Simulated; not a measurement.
## Single-point calculation of C$_{18}$H$_{18}$LaN$_{3}$O$_{6}$

C$_{18}$H$_{18}$LaN$_{3}$O$_{6}$ (La(3-CNacac)3), set up with RKS PBE-d3bj/def2-mTZVPP.

The geometry comes from this level: PBE-D4/def2-SVP.

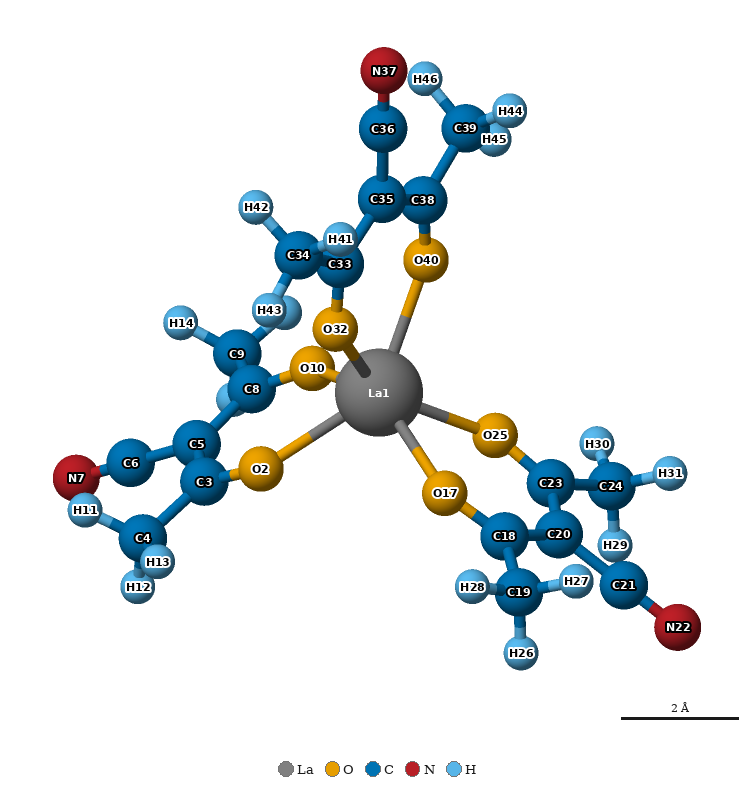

**Figure 1.** The structure (ball-and-stick view, seen at a tilt; atoms are numbered from 1 in the order of the input). Sticks mark near contacts. Bond lengths as drawn: C–C 1.43 to 1.51 Å, C–H 1.10 to 1.11 Å, C–N 1.18 Å, C–O 1.27 Å and La–O 2.43 Å.

### Outcome

| quantity | value |
| --- | --- |
| outcome | refused by the program |
| hardware | 2 CPU threads and a GPU, shared host |

This input holds a deliberate fault: key. The program refused the input: “YAML parse error: error: line 53 column 1: unknown field `outputs`, expected one of crystal, accuracy, basis, kpoints, hamiltonian, magnetization, projection, total_charge, correlation, batch, efield, external_charges, scf, relax, neb, saddle, md, ramp, phonons, dielectric, real_time, elastic, magnetic_configurations, …”

### Input file
```yaml
crystal:
  periodic: [false, false, false]
  atoms:
    - {symbol: La, position_ang: [-0.002663, -0.000968, 0.004457]}
    - {symbol: O, position_ang: [0.470174, -0.492636, 2.331592]}
    - {symbol: C, position_ang: [1.408838, -0.388722, 3.184082]}
    - {symbol: C, position_ang: [1.149734, -0.884217, 4.585455]}
    - {symbol: C, position_ang: [2.694019, 0.176658, 2.872815]}
    - {symbol: C, position_ang: [3.670454, 0.241390, 3.911526]}
    - {symbol: N, position_ang: [4.477059, 0.297224, 4.766642]}
    - {symbol: C, position_ang: [3.050830, 0.680672, 1.573939]}
    - {symbol: C, position_ang: [4.432461, 1.250258, 1.366494]}
    - {symbol: O, position_ang: [2.255260, 0.670031, 0.581184]}
    - {symbol: H, position_ang: [1.880896, -1.671159, 4.862971]}
    - {symbol: H, position_ang: [1.287236, -0.065428, 5.321466]}
    - {symbol: H, position_ang: [0.122689, -1.284502, 4.655075]}
    - {symbol: H, position_ang: [5.207662, 0.492582, 1.602580]}
    - {symbol: H, position_ang: [4.542647, 1.588486, 0.320857]}
    - {symbol: H, position_ang: [4.612601, 2.098674, 2.058438]}
    - {symbol: O, position_ang: [-2.332341, 0.465400, 0.491592]}
    - {symbol: C, position_ang: [-3.187710, 1.401127, 0.385070]}
    - {symbol: C, position_ang: [-4.589932, 1.136967, 0.875337]}
    - {symbol: C, position_ang: [-2.878361, 2.688207, -0.177135]}
    - {symbol: C, position_ang: [-3.920038, 3.661256, -0.244911]}
    - {symbol: N, position_ang: [-4.777957, 4.464701, -0.303115]}
    - {symbol: C, position_ang: [-1.578308, 3.050301, -0.674101]}
    - {symbol: C, position_ang: [-1.372657, 4.433636, -1.240260]}
    - {symbol: O, position_ang: [-0.583125, 2.257766, -0.660698]}
    - {symbol: H, position_ang: [-4.870489, 1.863531, 1.665511]}
    - {symbol: H, position_ang: [-5.324204, 1.277721, 0.055556]}
    - {symbol: H, position_ang: [-4.658795, 0.107772, 1.270321]}
    - {symbol: H, position_ang: [-1.611200, 5.206478, -0.480904]}
    - {symbol: H, position_ang: [-0.326673, 4.546619, -1.576381]}
    - {symbol: H, position_ang: [-2.063605, 4.614806, -2.089249]}
    - {symbol: O, position_ang: [-0.486761, -2.329301, -0.471693]}
    - {symbol: C, position_ang: [-0.380062, -3.180467, -1.411262]}
    - {symbol: C, position_ang: [-0.869197, -4.584205, -1.153024]}
    - {symbol: C, position_ang: [0.184087, -2.865809, -2.696145]}
    - {symbol: C, position_ang: [0.252743, -3.903225, -3.673698]}
    - {symbol: N, position_ang: [0.311662, -4.757561, -4.480904]}
    - {symbol: C, position_ang: [0.682621, -1.564538, -3.051641]}
    - {symbol: C, position_ang: [1.249376, -1.352651, -4.433780]}
    - {symbol: O, position_ang: [0.667924, -0.572649, -2.255013]}
    - {symbol: H, position_ang: [-1.656592, -4.863756, -1.882920]}
    - {symbol: H, position_ang: [-0.047830, -5.316788, -1.293432]}
    - {symbol: H, position_ang: [-1.267091, -4.656914, -0.125252]}
    - {symbol: H, position_ang: [0.490853, -1.588894, -5.208128]}
    - {symbol: H, position_ang: [1.584581, -0.305876, -4.542318]}
    - {symbol: H, position_ang: [2.099204, -2.041997, -4.617018]}
basis:
  gaussian: {orbitals: def2-mTZVPP, fitting: {mean_field: def2-universal-jkfit}, nuclear_model: gaussian}
hamiltonian: {xc: {name: PBE}, dispersion: d3bj}
outputs: {forces: true}
output: {forces: true}
```

Run as:
```bash
dft run in.yaml --threads 2 --pin off --events-out ev --progress --plain --max-ram 32768MiB --backend cuda --devices 0, --max-vram 18GiB
```

### Log
```
Error: YAML parse error: error: line 53 column 1: unknown field `outputs`, expected one of crystal, accuracy, basis, kpoints, hamiltonian, magnetization, projection, total_charge, correlation, batch, efield, external_charges, scf, relax, neb, saddle, md, ramp, phonons, dielectric, real_time, elastic, magnetic_configurations, gw, evaluate, workflow, output, checkpoint, execution
  --> <input>:53:1
   |
51 |   gaussian: {orbitals: def2-mTZVPP, fitting: {mean_field: def2-un…
52 | hamiltonian: {xc: {name: PBE}, dispersion: d3bj}
53 | outputs: {forces: true}
   | ^ unknown field `outputs`, expected one of crystal, accuracy, basis, kpoints, hamiltonian, magnetization, projection, total_charge, correlation, batch, efield, external_charges, scf, relax, neb, saddle, md, ramp, phonons, dielectric, real_time, elastic, magnetic_configurations, gw, evaluate, workflow, output, checkpoint, execution
54 | output: {forces: true}
   |
```

The run behind this (46 atoms in its input) lasted 0.05 s of wall time on one NVIDIA H100 GPU, with 2 threads of AMD EPYC 7R13. The machine and GPU were shared with other jobs. The program was a development build.
